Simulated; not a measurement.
# Run report: CH₉AlAsN, geometry relaxation (part 2 of 3)

Continued. System: CH₉AlAsN. Method: RKS PBE0-D4/def2-TZVP. The geometry is a transition state displaced along its imaginary mode. The reaction was set up to form Al1–As6 and H2–H5 and to break Al1–H2 and H5–As6 (atoms counted from 1 in the order of the input); sticks are drawn by distance alone.

Geometry of the input (Å):
```
Al -0.4029  0.4390  0.1762
H  -1.6945  0.6893  -0.7070
C  1.1940  1.4267  -0.3725
N  -0.7130  -0.1608  1.8366
H  -1.1073  -0.5470  -1.2258
As -0.2030  -1.8296  -1.6386
H  1.2169  1.5376  -1.4616
H  2.1468  0.9995  -0.0503
H  1.1161  2.4359  0.0527
H  -0.1199  -0.1191  2.6115
H  -1.6090  -0.6704  2.0709
H  -0.8560  -2.6181  -0.5354
H  1.0318  -1.5832  -0.7567
```

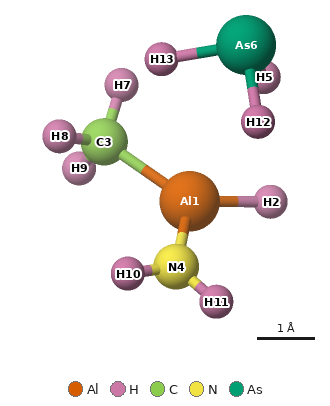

*The geometry at step 15 of the log (ball-and-stick view, seen at a tilt; atoms are numbered from 1 in the order of the input).*

### Trajectory as extended XYZ, continued
```
13
Properties=species:S:1:pos:R:3:forces:R:3 step=5 energy=-70100.37063 accepted=F
Al   -0.6120    0.8657    0.3491   -0.3812   0.2774  -0.8176
H    -2.0133    1.1822   -0.3416    0.0575   0.0594  -0.0464
C     1.1073    1.4624   -0.3270   -0.0590  -0.0610   0.0839
N    -0.7624   -0.0018    1.8491    0.0031  -0.6405   0.8105
H    -0.8350   -0.9010   -1.6442   -0.0082   0.0323  -0.0025
As   -0.0063   -2.1779   -1.7449    0.0378  -0.0013   0.0506
H     1.1800    1.4371   -1.4168    0.0107  -0.0913   0.0202
H     1.9015    0.8551    0.1080    0.1788  -0.0453  -0.0835
H     1.2905    2.4906   -0.0242    0.0747   0.2690   0.0656
H     0.0064   -0.3675    2.3814    0.2581   0.0369   0.0900
H    -1.6022   -0.4225    2.2146   -0.1317   0.1775  -0.1247
H    -0.7388   -2.8016   -0.5666    0.0020   0.0021  -0.0050
H     1.0842   -1.6209   -0.8368   -0.0428  -0.0151  -0.0411
13
Properties=species:S:1:pos:R:3:forces:R:3 step=6 energy=-70100.41245
Al   -0.6034    0.7833    0.2947    0.0310   0.0093   0.0424
H    -1.9712    1.1302   -0.4393   -0.0060  -0.0160   0.0044
C     1.1197    1.4718   -0.3090    0.0238   0.0238  -0.0169
N    -0.7378   -0.0776    1.8390    0.0579   0.0005   0.0016
H    -0.8502   -0.8460   -1.5535    0.0114  -0.0249  -0.0235
As   -0.0672   -2.1474   -1.7477   -0.0175   0.0135   0.0066
H     1.2001    1.4391   -1.3999    0.0136   0.0127   0.0082
H     1.9769    0.9334    0.1062   -0.0377   0.0040   0.0064
H     1.2234    2.5238   -0.0159    0.0094  -0.0386  -0.0216
H     0.0240   -0.3486    2.4424   -0.0906   0.0268  -0.0694
H    -1.6163   -0.3884    2.2191   -0.0030  -0.0325   0.0595
H    -0.7733   -2.8033   -0.5713    0.0029   0.0125  -0.0006
H     1.0753   -1.6704   -0.8646    0.0046   0.0087   0.0028
13
Properties=species:S:1:pos:R:3:forces:R:3 step=7 energy=-70100.40561 accepted=F
Al   -0.6170    0.7951    0.3084   -0.1698   0.0058  -0.1806
H    -2.0008    1.1124   -0.3999   -0.0377   0.0418  -0.0425
C     1.1067    1.4527   -0.3287   -0.0308  -0.0871   0.0653
N    -0.7509   -0.0924    1.8327   -0.0578  -0.0738   0.1905
H    -0.8273   -0.8345   -1.6496   -0.0029  -0.0047  -0.0045
As   -0.0387   -2.1412   -1.7283   -0.0003  -0.0066  -0.0102
H     1.2325    1.3993   -1.4139   -0.0475  -0.1061   0.0347
H     1.9100    0.8841    0.1456    0.1336   0.0077  -0.0581
H     1.2501    2.4995   -0.0592    0.0115   0.1547   0.0945
H     0.0287   -0.3585    2.4079    0.1230  -0.0301   0.0696
H    -1.6063   -0.4082    2.2677    0.0799   0.0930  -0.1620
H    -0.7693   -2.7148   -0.5249    0.0028   0.0109   0.0043
H     1.0823   -1.5937   -0.8578   -0.0040  -0.0052  -0.0011
13
Properties=species:S:1:pos:R:3:forces:R:3 step=8 energy=-70100.41528
Al   -0.6104    0.7881    0.2995   -0.0055   0.0058   0.0027
H    -1.9832    1.1243   -0.4291   -0.0011  -0.0048  -0.0045
C     1.1161    1.4662   -0.3090    0.0061   0.0016   0.0033
N    -0.7398   -0.0769    1.8412   -0.0073  -0.0074   0.0078
H    -0.8465   -0.8505   -1.6018    0.0084   0.0014  -0.0120
As   -0.0589   -2.1533   -1.7469   -0.0040  -0.0080   0.0191
H     1.2089    1.4222   -1.3982    0.0016  -0.0064   0.0012
H     1.9602    0.9212    0.1227   -0.0043  -0.0010  -0.0013
H     1.2317    2.5184   -0.0264    0.0019  -0.0003   0.0002
H     0.0288   -0.3452    2.4337    0.0044   0.0031  -0.0063
H    -1.6093   -0.3956    2.2368    0.0043  -0.0007   0.0053
H    -0.7728   -2.7713   -0.5548   -0.0011   0.0039  -0.0056
H     1.0752   -1.6478   -0.8677   -0.0035   0.0127  -0.0097
13
Properties=species:S:1:pos:R:3:forces:R:3 step=9 energy=-70100.41565
Al   -0.6168    0.7857    0.3023   -0.0089   0.0020  -0.0136
H    -1.9909    1.1137   -0.4274    0.0011   0.0009  -0.0032
C     1.1126    1.4571   -0.3068   -0.0011  -0.0030   0.0043
N    -0.7391   -0.0774    1.8451   -0.0362  -0.0124   0.0160
H    -0.8317   -0.8461   -1.6479   -0.0270  -0.0367  -0.0099
As   -0.0554   -2.1608   -1.7393    0.0186   0.0445  -0.0166
H     1.2130    1.4008   -1.3946   -0.0020  -0.0059   0.0032
H     1.9500    0.9112    0.1368    0.0054  -0.0001  -0.0022
H     1.2327    2.5111   -0.0340    0.0000   0.0066   0.0029
H     0.0356   -0.3417    2.4304    0.0334  -0.0033   0.0145
H    -1.6028   -0.3983    2.2524    0.0094   0.0100  -0.0162
H    -0.7811   -2.7455   -0.5374    0.0198   0.0440   0.0106
H     1.0737   -1.6099   -0.8797   -0.0126  -0.0466   0.0101
13
Properties=species:S:1:pos:R:3:forces:R:3 step=10 energy=-70100.41693
Al   -0.6124    0.7611    0.2943   -0.0098   0.0405   0.0072
H    -1.9856    1.0928   -0.4355   -0.0016  -0.0121  -0.0061
C     1.1131    1.4512   -0.3048   -0.0019  -0.0208  -0.0146
N    -0.7342   -0.0913    1.8436   -0.0094  -0.0110   0.0109
H    -0.8323   -0.8398   -1.6916   -0.0045   0.0084   0.0052
As   -0.0621   -2.1587   -1.7268    0.0045  -0.0298  -0.0127
H     1.2207    1.3911   -1.3919    0.0006  -0.0011   0.0053
H     1.9547    0.9173    0.1452    0.0058   0.0065   0.0013
H     1.2163    2.5079   -0.0361    0.0033   0.0043   0.0066
H     0.0415   -0.3423    2.4341    0.0058  -0.0034   0.0009
H    -1.5976   -0.4098    2.2527    0.0059   0.0004  -0.0056
H    -0.7941   -2.6814   -0.5007    0.0070   0.0165  -0.0013
H     1.0723   -1.5983   -0.8822   -0.0057   0.0015   0.0027
13
Properties=species:S:1:pos:R:3:forces:R:3 step=11 energy=-70100.41739
Al   -0.6172    0.7684    0.2996   -0.0019   0.0066  -0.0068
H    -1.9906    1.0891   -0.4347    0.0026  -0.0024   0.0009
C     1.1113    1.4510   -0.3004   -0.0030  -0.0133  -0.0082
N    -0.7333   -0.0938    1.8440   -0.0115  -0.0049   0.0101
H    -0.8244   -0.8497   -1.7292    0.0160  -0.0229  -0.0142
As   -0.0631   -2.1765   -1.7256   -0.0362   0.0280   0.0702
H     1.2226    1.3831   -1.3868   -0.0044   0.0016   0.0088
H     1.9498    0.9171    0.1557   -0.0001   0.0070   0.0011
H     1.2178    2.5090   -0.0378    0.0050   0.0046   0.0024
H     0.0469   -0.3458    2.4283    0.0095  -0.0017   0.0058
H    -1.5927   -0.4180    2.2570    0.0033   0.0040  -0.0112
H    -0.7973   -2.6421   -0.4757    0.0141  -0.0016  -0.0388
H     1.0701   -1.5922   -0.8944    0.0065  -0.0050  -0.0200
13
Properties=species:S:1:pos:R:3:forces:R:3 step=12 energy=-70100.41766
Al   -0.6174    0.7709    0.3018    0.0007  -0.0033  -0.0066
H    -1.9905    1.0884   -0.4344    0.0026   0.0001   0.0019
C     1.1113    1.4527   -0.2983   -0.0026  -0.0067  -0.0037
N    -0.7335   -0.0935    1.8452   -0.0028  -0.0020   0.0072
H    -0.8233   -0.8522   -1.7423    0.0238  -0.0250   0.0047
As   -0.0676   -2.1819   -1.7216   -0.0301   0.0095   0.0312
H     1.2223    1.3835   -1.3845   -0.0037   0.0020   0.0063
H     1.9502    0.9199    0.1584   -0.0020   0.0042   0.0012
H     1.2179    2.5111   -0.0369    0.0038   0.0027   0.0002
H     0.0468   -0.3457    2.4295    0.0024   0.0000   0.0025
H    -1.5927   -0.4207    2.2560    0.0009   0.0033  -0.0068
H    -0.8002   -2.6356   -0.4668    0.0193   0.0139  -0.0288
H     1.0767   -1.5970   -0.9060   -0.0120   0.0013  -0.0093
13
Properties=species:S:1:pos:R:3:forces:R:3 step=13 energy=-70100.41786
Al   -0.6157    0.7684    0.3017   -0.0034   0.0178   0.0088
H    -1.9888    1.0861   -0.4343    0.0027  -0.0072  -0.0026
C     1.1115    1.4571   -0.2948   -0.0012  -0.0135  -0.0083
N    -0.7335   -0.0904    1.8483    0.0000  -0.0055  -0.0067
H    -0.8174   -0.8575   -1.7516    0.0084  -0.0053   0.0032
As   -0.0768   -2.1938   -1.7238   -0.0158  -0.0019  -0.0017
H     1.2226    1.3901   -1.3810    0.0009   0.0015   0.0030
H     1.9513    0.9253    0.1612    0.0016   0.0021   0.0003
H     1.2161    2.5154   -0.0317   -0.0034  -0.0012   0.0021
H     0.0459   -0.3414    2.4343    0.0018  -0.0008   0.0041
H    -1.5932   -0.4208    2.2553   -0.0004   0.0018  -0.0017
H    -0.8011   -2.6265   -0.4589    0.0001   0.0034  -0.0016
H     1.0792   -1.6121   -0.9248    0.0089   0.0089   0.0010
13
Properties=species:S:1:pos:R:3:forces:R:3 step=14 energy=-70100.41809
Al   -0.6162    0.7664    0.3024   -0.0014   0.0103   0.0096
H    -1.9888    1.0789   -0.4364    0.0016  -0.0044  -0.0016
C     1.1108    1.4565   -0.2925   -0.0004  -0.0074  -0.0048
N    -0.7339   -0.0935    1.8486    0.0066  -0.0005  -0.0084
H    -0.8099   -0.8568   -1.7669    0.0039  -0.0062   0.0020
As   -0.0853   -2.2010   -1.7189   -0.0136   0.0007   0.0026
H     1.2229    1.3884   -1.3785    0.0016   0.0016   0.0009
H     1.9510    0.9264    0.1648    0.0004   0.0001   0.0000
H     1.2142    2.5152   -0.0304   -0.0043  -0.0028   0.0009
H     0.0454   -0.3409    2.4365   -0.0043  -0.0008   0.0016
H    -1.5935   -0.4254    2.2546   -0.0020   0.0003   0.0017
H    -0.8024   -2.5996   -0.4384    0.0075   0.0073  -0.0065
H     1.0855   -1.6147   -0.9448    0.0044   0.0018   0.0021
13
Properties=species:S:1:pos:R:3:forces:R:3 step=15 energy=-70100.41810
Al   -0.6183    0.7624    0.3056    0.0012  -0.0117   0.0073
H    -1.9892    1.0600   -0.4417   -0.0004   0.0044   0.0018
C     1.1086    1.4549   -0.2860    0.0015   0.0083   0.0048
N    -0.7373   -0.1002    1.8507    0.0166   0.0130  -0.0122
H    -0.7893   -0.8556   -1.8062    0.0043  -0.0254  -0.0007
As   -0.1119   -2.2222   -1.7082    0.0004   0.0362   0.0934
H     1.2220    1.3868   -1.3716    0.0031  -0.0001  -0.0048
H     1.9491    0.9270    0.1730   -0.0014  -0.0062  -0.0010
H     1.2105    2.5139   -0.0239   -0.0067  -0.0049  -0.0012
H     0.0409   -0.3399    2.4434   -0.0148  -0.0011  -0.0014
H    -1.5974   -0.4338    2.2537   -0.0033  -0.0031   0.0089
H    -0.7965   -2.5217   -0.3786    0.0474   0.0223  -0.0720
H     1.1086   -1.6315   -1.0102   -0.0480  -0.0318  -0.0228
13
Properties=species:S:1:pos:R:3:forces:R:3 step=16 energy=-70100.41842
Al   -0.6181    0.7609    0.3046   -0.0008   0.0021   0.0076
H    -1.9895    1.0646   -0.4397   -0.0004  -0.0001  -0.0001
C     1.1087    1.4526   -0.2883    0.0013   0.0000  -0.0008
N    -0.7378   -0.0971    1.8519    0.0091   0.0060  -0.0106
H    -0.7967   -0.8541   -1.7948    0.0102  -0.0074   0.0027
As   -0.1040   -2.2133   -1.7133   -0.0036   0.0054   0.0371
H     1.2216    1.3856   -1.3741    0.0021   0.0001  -0.0015
H     1.9491    0.9235    0.1696   -0.0001  -0.0028  -0.0006
H     1.2108    2.5113   -0.0253   -0.0046  -0.0030   0.0008
H     0.0401   -0.3391    2.4439   -0.0084  -0.0015   0.0008
H    -1.5985   -0.4274    2.2567   -0.0012  -0.0020   0.0051
H    -0.7909   -2.5396   -0.3949    0.0125   0.0050  -0.0253
H     1.1051   -1.6279   -0.9963   -0.0161  -0.0017  -0.0152
13
Properties=species:S:1:pos:R:3:forces:R:3 step=17 energy=-70100.41854
Al   -0.6189    0.7595    0.3048   -0.0023   0.0058   0.0063
H    -1.9902    1.0644   -0.4393   -0.0004  -0.0011  -0.0005
C     1.1081    1.4502   -0.2884    0.0014  -0.0036  -0.0033
N    -0.7399   -0.0960    1.8533    0.0037   0.0040  -0.0095
H    -0.7935   -0.8529   -1.7931   -0.0035  -0.0020  -0.0015
As   -0.1056   -2.2139   -1.7127    0.0014   0.0046  -0.0015
H     1.2204    1.3853   -1.3745    0.0012   0.0001   0.0001
H     1.9482    0.9193    0.1679    0.0004  -0.0011  -0.0002
H     1.2109    2.5082   -0.0233   -0.0027  -0.0015   0.0017
H     0.0372   -0.3387    2.4459   -0.0044  -0.0019   0.0026
H    -1.6014   -0.4233    2.2588    0.0005  -0.0018   0.0034
H    -0.7843   -2.5355   -0.3908    0.0043   0.0028   0.0023
H     1.1088   -1.6267   -1.0086    0.0003  -0.0045   0.0001
13
Properties=species:S:1:pos:R:3:forces:R:3 step=18 energy=-70100.41873
Al   -0.6213    0.7578    0.3064   -0.0028   0.0052   0.0026
H    -1.9921    1.0620   -0.4389   -0.0004  -0.0007  -0.0005
C     1.1066    1.4456   -0.2871    0.0016  -0.0049  -0.0043
N    -0.7446   -0.0948    1.8562   -0.0021   0.0027  -0.0067
H    -0.7892   -0.8528   -1.8013   -0.0055   0.0030  -0.0020
As   -0.1126   -2.2184   -1.7113    0.0069   0.0007  -0.0003
H     1.2178    1.3844   -1.3735   -0.0003  -0.0001   0.0020
H     1.9459    0.9110    0.1665    0.0000   0.0005   0.0001
H     1.2117    2.5023   -0.0179    0.0003   0.0001   0.0021
H     0.0310   -0.3375    2.4507   -0.0006  -0.0019   0.0035
H    -1.6075   -0.4183    2.2622    0.0023  -0.0014   0.0018
H    -0.7669   -2.5104   -0.3705    0.0019   0.0009   0.0041
H     1.1212   -1.6311   -1.0416   -0.0012  -0.0041  -0.0024
13
Properties=species:S:1:pos:R:3:forces:R:3 step=19 energy=-70100.41479 accepted=F
Al   -0.6348    0.7531    0.3148   -0.0008  -0.0052  -0.0121
H    -2.0025    1.0549   -0.4370    0.0015   0.0013  -0.0005
C     1.0999    1.4223   -0.2789    0.0093  -0.0013  -0.0029
N    -0.7714   -0.0871    1.8702   -0.0311  -0.0063   0.0161
H    -0.7747   -0.8578   -1.8418   -0.0067  -0.0181  -0.0012
As   -0.1490   -2.2441   -1.7001    0.1450   0.1009   0.3384
H     1.2034    1.3837   -1.3673   -0.0050   0.0000   0.0163
H     1.9332    0.8641    0.1579   -0.0127   0.0128  -0.0047
H     1.2213    2.4713    0.0144    0.0112  -0.0086  -0.0025
H    -0.0038   -0.3314    2.4741    0.0120   0.0009   0.0017
H    -1.6412   -0.3938    2.2755    0.0151   0.0043  -0.0075
H    -0.6679   -2.3846   -0.2590    0.1164   0.0407  -0.2671
H     1.1875   -1.6506   -1.2229   -0.2542  -0.1214  -0.0740
13
Properties=species:S:1:pos:R:3:forces:R:3 step=20 energy=-70100.41876
Al   -0.6222    0.7595    0.3061    0.0000  -0.0039  -0.0013
H    -1.9929    1.0632   -0.4395   -0.0001   0.0021   0.0009
C     1.1066    1.4448   -0.2876    0.0001   0.0004  -0.0008
N    -0.7451   -0.0963    1.8542   -0.0024   0.0041  -0.0022
H    -0.7905   -0.8522   -1.7991   -0.0039   0.0020  -0.0012
As   -0.1123   -2.2171   -1.7088    0.0045  -0.0014  -0.0029
H     1.2175    1.3844   -1.3741   -0.0009   0.0002   0.0012
H     1.9452    0.9087    0.1654   -0.0010  -0.0003   0.0004
H     1.2131    2.5012   -0.0174    0.0019   0.0003   0.0004
H     0.0305   -0.3392    2.4487   -0.0006  -0.0012   0.0016
H    -1.6078   -0.4201    2.2602    0.0009  -0.0008   0.0015
H    -0.7641   -2.5084   -0.3666    0.0013   0.0007   0.0042
H     1.1221   -1.6286   -1.0415    0.0001  -0.0021  -0.0019
13
Properties=species:S:1:pos:R:3:forces:R:3 step=21 energy=-70100.41910
Al   -0.6300    0.7576    0.3107    0.0023  -0.0051  -0.0064
H    -1.9991    1.0620   -0.4375    0.0012   0.0015   0.0001
C     1.1032    1.4309   -0.2838    0.0027   0.0041   0.0026
N    -0.7598   -0.0899    1.8627   -0.0125  -0.0037   0.0085
H    -0.7882   -0.8572   -1.8181   -0.0011  -0.0008  -0.0032
As   -0.1263   -2.2286   -1.7069    0.0223   0.0156   0.0904
H     1.2092    1.3821   -1.3713   -0.0023   0.0005   0.0052
H     1.9379    0.8808    0.1599   -0.0058   0.0039  -0.0017
H     1.2209    2.4829   -0.0009    0.0052  -0.0048  -0.0023
H     0.0117   -0.3343    2.4618    0.0052   0.0014  -0.0017
H    -1.6259   -0.4053    2.2687    0.0034   0.0021  -0.0028
H    -0.7065   -2.4491   -0.3146    0.0207   0.0056  -0.0588
H     1.1529   -1.6320   -1.1306   -0.0415  -0.0203  -0.0299
13
Properties=species:S:1:pos:R:3:forces:R:3 step=22 energy=-70100.41934
Al   -0.6323    0.7563    0.3114    0.0016  -0.0018  -0.0082
H    -2.0009    1.0625   -0.4370    0.0013   0.0007  -0.0008
C     1.1022    1.4259   -0.2831    0.0037   0.0021   0.0013
N    -0.7652   -0.0878    1.8650   -0.0198  -0.0067   0.0132
H    -0.7898   -0.8582   -1.8198   -0.0006   0.0055   0.0008
As   -0.1294   -2.2294   -1.7031    0.0303   0.0028   0.0537
H     1.2066    1.3819   -1.3710   -0.0030   0.0003   0.0077
H     1.9355    0.8706    0.1570   -0.0064   0.0062  -0.0022
H     1.2238    2.4762    0.0049    0.0066  -0.0052  -0.0020
H     0.0047   -0.3334    2.4655    0.0093   0.0016  -0.0010
H    -1.6328   -0.3985    2.2716    0.0068   0.0032  -0.0060
H    -0.6868   -2.4345   -0.3003    0.0229   0.0105  -0.0378
H     1.1643   -1.6316   -1.1612   -0.0528  -0.0192  -0.0186
13
Properties=species:S:1:pos:R:3:forces:R:3 step=23 energy=-70100.41982
Al   -0.6370    0.7554    0.3132    0.0009   0.0035  -0.0090
H    -2.0040    1.0651   -0.4367    0.0023  -0.0008  -0.0026
C     1.1010    1.4167   -0.2804    0.0059   0.0002   0.0017
N    -0.7766   -0.0833    1.8691   -0.0269  -0.0117   0.0202
H    -0.7952   -0.8648   -1.8237   -0.0092   0.0103   0.0002
As   -0.1374   -2.2360   -1.6983    0.0549   0.0083   0.0396
H     1.2019    1.3823   -1.3690   -0.0029   0.0000   0.0102
H     1.9307    0.8499    0.1521   -0.0081   0.0090  -0.0040
H     1.2322    2.4631    0.0177    0.0058  -0.0084  -0.0025
H    -0.0098   -0.3310    2.4727    0.0129   0.0027  -0.0018
H    -1.6471   -0.3864    2.2756    0.0110   0.0047  -0.0103
H    -0.6368   -2.4021   -0.2699    0.0069   0.0072  -0.0186
H     1.1782   -1.6291   -1.2225   -0.0536  -0.0250  -0.0232
13
Properties=species:S:1:pos:R:3:forces:R:3 step=24 energy=-70100.41977 accepted=F
Al   -0.6449    0.7539    0.3161    0.0031   0.0099  -0.0033
H    -2.0084    1.0685   -0.4381    0.0036  -0.0043  -0.0056
C     1.0997    1.4005   -0.2742    0.0134   0.0041   0.0077
N    -0.7965   -0.0750    1.8765   -0.0256  -0.0163   0.0250
H    -0.8139   -0.8812   -1.8315    0.0021   0.0072  -0.0057
As   -0.1479   -2.2471   -1.6871    0.0930   0.0419   0.1432
H     1.1953    1.3807   -1.3636   -0.0003  -0.0002   0.0120
H     1.9227    0.8149    0.1465   -0.0143   0.0125  -0.0092
H     1.2483    2.4403    0.0395   -0.0005  -0.0202  -0.0062
H    -0.0349   -0.3240    2.4863    0.0104   0.0050  -0.0071
H    -1.6712   -0.3700    2.2801    0.0123   0.0062  -0.0108
H    -0.5515   -2.3397   -0.2159    0.0421   0.0105  -0.1094
H     1.2032   -1.6219   -1.3345   -0.1393  -0.0561  -0.0308
13
Properties=species:S:1:pos:R:3:forces:R:3 step=25 energy=-70100.42038
Al   -0.6403    0.7541    0.3145    0.0022   0.0051  -0.0030
H    -2.0049    1.0646   -0.4393    0.0023  -0.0021  -0.0030
C     1.1010    1.4088   -0.2765    0.0056   0.0034   0.0054
N    -0.7855   -0.0798    1.8727   -0.0139  -0.0094   0.0147
H    -0.8073   -0.8743   -1.8324   -0.0010  -0.0049   0.0024
As   -0.1418   -2.2413   -1.6914    0.0176   0.0100   0.0321
H     1.2000    1.3793   -1.3653   -0.0004  -0.0001   0.0044
H     1.9275    0.8344    0.1518   -0.0059   0.0044  -0.0036
H     1.2406    2.4526    0.0269    0.0003  -0.0090  -0.0027
H    -0.0205   -0.3261    2.4795    0.0060   0.0036  -0.0056
H    -1.6573   -0.3817    2.2768    0.0045   0.0029  -0.0044
H    -0.5962   -2.3703   -0.2436    0.0076   0.0079  -0.0246
H     1.1847   -1.6204   -1.2738   -0.0248  -0.0117  -0.0122
```

Time and hardware: the PBE0-D4/def2-TZVP run behind this (13 atoms in its input) took 74 s of wall time on 8 threads of AMD EPYC 7B13. The command was `dft run in.yaml --threads 8 --pin off --events-out ev --progress --plain --max-ram 19148MiB`. The host was shared with other jobs. The program was a development build.
